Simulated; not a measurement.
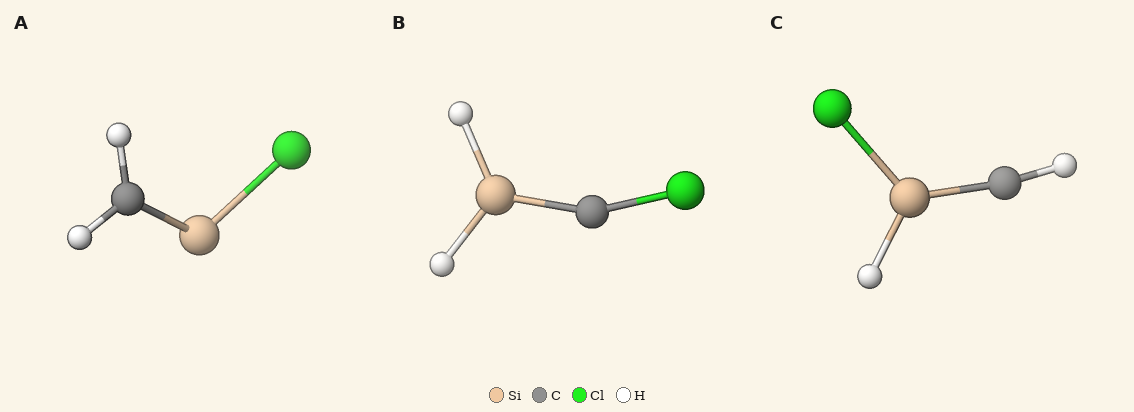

3 stationary structures of one formula. The species is neutral and a spin doublet. Geometries: PBE0-D4/def2-TZVP. Electronic energies: B3LYP-D4/def2-TZVPP, without zero-point energy. No frequency run is at hand to confirm each as a minimum.

Rank them by energy, lowest first.

Answer. A is lowest (C1); C lies 25.0 kcal/mol above it (Cs), B lies 55.3 kcal/mol above it.

Run times: 3 timed runs behind this (B3LYP-D4/def2-TZVPP; inputs of 5 atoms) needed 2.9 to 3.6 s of wall time each, on 2 threads of AMD EPYC 7B13. The hosts were shared, so the times are rough. The program was a development build.
